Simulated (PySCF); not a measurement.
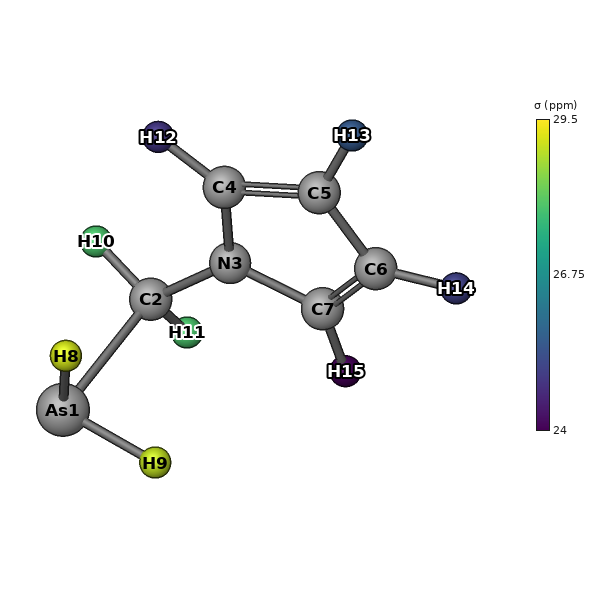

Atoms are coloured by their isotropic NMR shieldings (H only, the others grey). Geometry: a frame of a GFN2-xTB molecular-dynamics simulation, not a minimum. Method: GIAO PBE0/pcSseg-1 NMR shielding, non-relativistic, gas phase (PySCF 2.14.0).

Q: Which H atom is the most shielded (lowest chemical shift)?

A: H8 (29.10 ppm).

Q: Which H atom is the least shielded (highest chemical shift)?

A: H15 (24.05 ppm).

Q: How wide is the range of H shifts?

A: 5.05 ppm.

Give the isotropic NMR shieldings of the H atoms atom by atom.

```csv
atom,σ (ppm)
H8,29.10
H9,28.97
H10,27.93
H11,27.95
H12,24.89
H13,25.56
H14,25.08
H15,24.05
```

The PBE0/pcSseg-1 NMR shielding run behind this (15 atoms in its input) took 2.1 min of wall time on one thread (processor not recorded).
